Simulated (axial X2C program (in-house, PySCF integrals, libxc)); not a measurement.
# All-electron X2C curves of ScCa, part 2 of 2

Computed with an in-house X2C program for linear molecules on PySCF integrals; all-electron X2C, Sc dyall-cv3z, Ca dyall-cv3z. The steps go on from the part before.

## (9) PBE0, 2c

State followed: Ω = 1/2 (excess of +ω over −ω: 2 × ω = -1/2, ω = 3/2). The scan is laid around 3.027 Å, a first estimate of the minimum, and this SCF restarts from the orbitals of the search.

Output at 3.027 Å:

```text
two-component X2C + atomic mean field  PBE0
basis functions 236  fitting functions 1028  grid points 5807
iter        total energy     max residual
   1      -1442.287498305     4.13e+00
   2      -1443.265340446     2.64e+00
   3      -1443.802456850     2.83e-01
   4      -1443.963075966     3.74e-01
   5      -1443.971972765     1.59e-01
   6      -1444.002837727     7.91e-02
   7      -1444.004698453     9.97e-02
   8      -1444.007051880     3.67e-02
   9      -1444.007141892     3.65e-02
  10      -1444.007312930     6.02e-03
  11      -1444.007339535     5.86e-03
  12      -1444.007366301     1.94e-03
  13      -1444.007382871     1.33e-03
  14      -1444.007387071     3.29e-03
  15      -1444.007389069     2.82e-03
  16      -1444.007390269     2.67e-04
  17      -1444.007390575     3.71e-04
  18      -1444.007390766     2.34e-04
  19      -1444.007390837     5.53e-05
  20      -1444.007390854     4.62e-05
  21      -1444.007390866     4.19e-05
  22      -1444.007390871     1.31e-05
converged
one-electron -2123.60118841  Coulomb 681.72102791  exact exchange -18.45572001  xc functional -56.79572166  nuclear repulsion 73.42399359  atomic mean-field constant -0.29978229
```

Along the bond, energies from the lowest point:

```tsv
R (Å)	E (eV)	μ (D)	HOMO (eV)	LUMO (eV)	iterations
2.845	0.0552	0.28	-3.64	-1.90	39
2.936	0.0125	0.36	-3.67	-1.94	36
3.027	0.0000	0.45	-3.70	-1.98	22
3.133	0.0162	0.56	-3.73	-2.03	33
3.239	0.0585	0.68	-3.74	-2.09	30
3.375	0.1409	0.83	-3.61	-2.15	28
```

Dipoles are positive if Ca is the positive end.

Outer spinors at the reference distance:

| ω | occupied | ε (eV) | atomic character | λ mixture |
| --- | --- | --- | --- | --- |
| 1/2 | yes | -35.30 | 99% Sc p | 92% σ, 8% π |
| 3/2 | yes | -35.08 | 100% Sc p | 100% π |
| 1/2 | yes | -34.43 | 100% Sc p | 92% π, 8% σ |
| -3/2 | yes | -34.18 | 100% Sc p | 100% π |
| -1/2 | yes | -33.58 | 99% Sc p | 98% σ, 2% π |
| -1/2 | yes | -29.95 | 99% Ca p | 83% π, 17% σ |
| 1/2 | yes | -29.93 | 99% Ca p | 63% π, 37% σ |
| 3/2 | yes | -29.62 | 99% Ca p | 100% π |
| 1/2 | yes | -29.57 | 99% Ca p | 63% σ, 37% π |
| -3/2 | yes | -29.55 | 99% Ca p | 100% π |
| -1/2 | yes | -29.49 | 99% Ca p | 83% σ, 17% π |
| 1/2 | yes | -5.48 | 42% Sc s, 34% Ca s, 11% Ca p | 100% σ |
| -1/2 | yes | -4.85 | 47% Sc s, 46% Ca s | 100% σ |
| -1/2 | yes | -4.00 | 71% Sc d, 13% Ca d, 8% Ca p | 100% π |
| 3/2 | yes | -3.99 | 71% Sc d, 13% Ca d, 8% Ca p | 100% π |
| -1/2 | yes | -3.70 | 30% Ca p, 27% Sc p, 20% Sc s | 100% σ |
| 1/2 | no | -1.98 | 30% Sc p, 24% Ca s, 23% Ca p | 100% σ |
| 1/2 | no | -1.22 | 52% Ca p, 43% Sc p, 2% Sc d | 100% π |
| -3/2 | no | -1.21 | 53% Ca p, 43% Sc p, 2% Sc d | 100% π |
| -1/2 | no | -1.10 | 51% Sc p, 26% Ca p, 20% Sc d | 100% π |

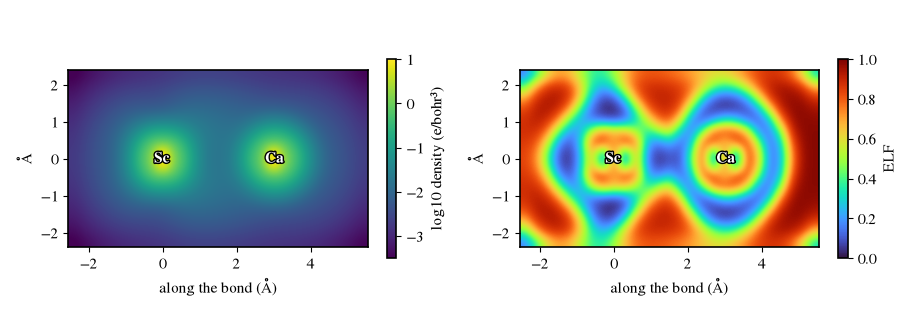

PBE0 fields in a plane through the axis, from a grid of 0.3 Å; Sc lies at z = 0 and Ca at z = 3.027 Å; the ELF is damped to zero where the density is low.

Re = 3.025 Å, ωe = 196.4 cm⁻¹, Be = 0.0871 cm⁻¹, De = 0.173 eV, μ = 0.45 D.

## (10) HF, 2c

Output at 3.027 Å:

```text
two-component X2C + atomic mean field  HF
basis functions 236  fitting functions 1028  grid points 5807
iter        total energy     max residual
   1      -1442.578829221     1.82e-01
   2      -1442.605253298     9.23e-03
   3      -1442.610514389     2.65e-02
   4      -1442.612457962     1.18e-02
   5      -1442.613227282     2.30e-03
   6      -1442.613584808     5.32e-03
   7      -1442.613750689     3.07e-03
   8      -1442.613825525     6.47e-04
   9      -1442.613847627     7.70e-04
  10      -1442.613853962     4.43e-04
  11      -1442.613857147     2.35e-04
  12      -1442.613861915     5.03e-04
  13      -1442.613881615     1.80e-03
  14      -1442.613881941     1.11e-02
  15      -1442.613972137     5.18e-03
  16      -1442.614076904     7.07e-03
  17      -1442.614209147     8.74e-03
  18      -1442.614355256     9.47e-03
  19      -1442.614512376     9.69e-03
  20      -1442.614675453     9.89e-03
  21      -1442.614840775     9.85e-03
  22      -1442.616284797     9.94e-03
  23      -1442.617082008     4.37e-03
  24      -1442.617346630     6.55e-04
  25      -1442.617354437     8.74e-04
  26      -1442.617372118     1.62e-04
  27      -1442.617372745     9.59e-05
  28      -1442.617373196     2.99e-05
  29      -1442.617373234     2.78e-05
  30      -1442.617373300     2.09e-05
  31      -1442.617373328     1.72e-05
  32      -1442.617373355     1.22e-05
  33      -1442.617373367     7.71e-06
  34      -1442.617373371     6.83e-06
  35      -1442.617373372     6.48e-06
  36      -1442.617373374     5.90e-06
  37      -1442.617373375     5.07e-06
  38      -1442.617373376     4.02e-06
  39      -1442.617373377     2.94e-06
converged
one-electron -2121.44268901  Coulomb 679.57184632  exact exchange -73.87074198  xc functional 0.00000000  nuclear repulsion 73.42399359  atomic mean-field constant -0.29978229
```

No constants are quoted: the lowest point is the long end of the scan.

## (11) LDA, 2c

The SCF at the reference distance of 3.027 Å:

```text
two-component X2C + atomic mean field  LDA
basis functions 236  fitting functions 1028  grid points 5807
iter        total energy     max residual
   1      -1440.543593547     4.95e-01
   2      -1440.559336405     8.11e-03
   3      -1440.559792885     2.40e-02
   4      -1440.560007084     7.79e-03
   5      -1440.560122128     4.64e-03
   6      -1440.560142388     1.45e-03
   7      -1440.560148617     7.89e-04
   8      -1440.560151960     7.10e-04
   9      -1440.560152861     1.33e-04
  10      -1440.560153135     2.36e-04
  11      -1440.560153196     1.96e-05
  12      -1440.560153202     9.95e-06
converged
one-electron -2123.87378632  Coulomb 681.91549481  exact exchange 0.00000000  xc functional -71.72607299  nuclear repulsion 73.42399359  atomic mean-field constant -0.29978229
```

Re = 2.961 Å, ωe = 199.0 cm⁻¹, Be = 0.09087 cm⁻¹, De = 0.680 eV, μ = 0.43 D.

## (12) MP2 and beyond, 2c

Correlated methods: 5 electrons correlated (frozen shells, counted by type: Sc 3 s, 2 p; Ca 3 s, 2 p), 355 virtual spinors in MP2, 90 natural virtuals in coupled cluster.

Output of the correlated part at 3.027 Å:

```text
correlated 5  virtual 355  natural virtual 90  E(MP2) -0.037411507  MP2 remainder -0.001456146
iter   CCSD correlation   residual
   1     -0.045958538   1.56e-01
   2     -0.056148039   9.86e-02
   3     -0.059786528   5.05e-02
   4     -0.061865547   2.98e-02
   5     -0.062317937   1.99e-02
   6     -0.063151018   1.24e-02
   7     -0.063329446   6.59e-03
   8     -0.063465466   3.44e-03
   9     -0.063483853   1.99e-03
  10     -0.063521567   1.05e-03
  11     -0.063518122   5.43e-04
  12     -0.063522411   2.49e-04
  13     -0.063523220   1.12e-04
  14     -0.063523312   4.90e-05
  15     -0.063522743   2.52e-05
  16     -0.063522830   1.26e-05
  17     -0.063522994   5.96e-06
  18     -0.063523017   3.16e-06
  19     -0.063522980   1.87e-06
  20     -0.063522951   1.08e-06
  21     -0.063522944   6.65e-07
(T) -0.003825855  T1 0.1529  D1 0.2091  max T2 0.142
```

MP2: No constants are quoted: the reference is strongly spin-contaminated.

CCSD: No constants are quoted: the points don't follow one smooth fit.

CCSD(T): No constants are quoted: the points don't follow one smooth fit.

## (13) A higher determinant, 2c

State: Ω = 3/2 (excess of +ω over −ω: ω = 3/2).

Output at the reference distance:

```text
two-component X2C + atomic mean field  PBE0
basis functions 236  fitting functions 1028  grid points 5807
iter        total energy     max residual
   1      -1442.285076933     4.22e+00
   2      -1443.241687102     2.77e+00
   3      -1443.786943569     3.01e-01
   4      -1443.955307260     4.23e-01
   5      -1443.970033070     2.67e-01
   6      -1443.999474577     1.14e-01
   7      -1444.003332881     1.02e-01
   8      -1444.006225007     3.63e-02
   9      -1444.006239933     4.95e-02
  10      -1444.006429780     3.05e-03
  11      -1444.006452154     1.78e-03
  12      -1444.006467089     2.84e-03
  13      -1444.006473222     9.47e-04
  14      -1444.006476692     1.12e-03
  15      -1444.006477995     5.83e-04
  16      -1444.006478558     2.74e-04
  17      -1444.006478937     4.36e-04
  18      -1444.006479147     2.70e-04
  19      -1444.006479219     1.04e-04
  20      -1444.006479248     1.04e-04
  21      -1444.006479264     7.34e-05
  22      -1444.006479270     1.76e-05
converged
one-electron -2123.90664596  Coulomb 682.03135201  exact exchange -18.45368242  xc functional -56.80171419  nuclear repulsion 73.42399359  atomic mean-field constant -0.29978229
```

```tsv
R (Å)	E above the lowest PBE0 point (eV)
2.845	0.101
2.936	0.049
3.027	0.025
3.133	0.024
3.239	0.047
3.375	0.099
```

Re = 3.081 Å, ωe = 173.5 cm⁻¹, Be = 0.08395 cm⁻¹, μ = 0.02 D. Te = 0.02 eV.

## (14) The 2c curves together

Energy (eV) of the followed determinant, 2c, from each level's lowest point:

```tsv
R (Å)	PBE0	HF	MP2 (spin-contaminated)	CCSD	CCSD(T)	LDA
2.845	0.055	0.344	0.150	0.147	0.145	0.022
2.936	0.013	0.235	0.080	0.066	0.065	0.000
3.027	0.000	0.156	0.032	0.019	0.018	0.005
3.133	0.016	0.095	0.003	0.000	0.000	0.039
3.239	0.058	0.064	0.000	0.012	0.013	0.095
3.375	0.141	0.000	0.108	0.318	0.356	0.191
```

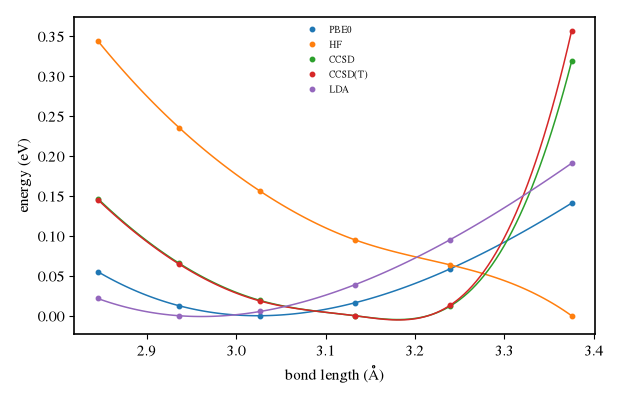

Curves of the followed state, 2c, each from its own lowest point. Left out: MP2.

Time for the job: 3.5 min (1 thread of Intel Xeon at 2.60GHz (Ice Lake), shared host); peak memory 0.61 GiB.

## (15) What came out

The summary covers parts 1 to 2.

Lowest determinant that the search found at its distance, spin-free: M_S = 1/2, Λ = 0 (beyond closed shells: σβ, π+α, π-α).

Lowest determinant that the search found at its distance, 2c: Ω = 1/2 (excess of +ω over −ω: 2 × ω = -1/2, ω = 3/2).

```
Hamiltonian  level  Re (Å)  ωe (cm⁻¹)  De (eV)  μ (D)
  spin-free   PBE0   3.025      196.6    0.172   0.45
  spin-free    LDA   2.962      199.2    0.673   0.43
         2c   PBE0   3.025      196.4    0.173   0.45
         2c    LDA   2.961      199.0    0.680   0.43
```

Dipoles are positive if Ca is the positive end. No constants: spin-free HF (the lowest point is the long end of the scan); spin-free MP2 (the reference changes its character somewhere along the scan, so the fit is set aside); spin-free CCSD (the reference changes its character somewhere along the scan, so the fit is set aside); spin-free CCSD(T) (the reference changes its character somewhere along the scan, so the fit is set aside); 2c HF (the lowest point is the long end of the scan); 2c MP2 (the reference is strongly spin-contaminated); 2c CCSD (the points don't follow one smooth fit); 2c CCSD(T) (the points don't follow one smooth fit). Spin-free ⟨S²⟩ is off its pure value at PBE0 1.88, LDA 1.79.

Time per point (s) on 1 thread of Intel Xeon at 2.60GHz (Ice Lake), shared host (2c runs); the times are rough: PBE0 2.6, LDA 1.

In words: At PBE0, going from spin-free to two-component changes Re by 0 mÅ, ωe by -0.1 %; the spin-free picture holds up (part of it comes from the scalar share of the two-electron terms). De moves by 0.00 eV; both De rest on single-determinant atoms, which can miss part of an open shell's spin–orbit lowering.

De refers to Sc + Ca, each in the lowest determinant found, which need not be this curve's own limit. The state is a single determinant with fixed occupations, the lowest that a limited PBE0 search found. Dissociation energies refer to the lowest single-determinant-based atoms at the same level and basis. Density functionals use the spin component along the axis (collinear). With several unpaired electrons one determinant need not be a pure state. At some level an empty orbital lies below a filled one. The spin-free determinant is spin-contaminated at some levels.

Time and hardware: 13 timed runs behind this (inputs of 2 atoms) needed 5.6 to 86 s of wall time each (median 12 s), on one thread of Intel Xeon at 2.6 GHz (Ice Lake). The machines were shared with other jobs.
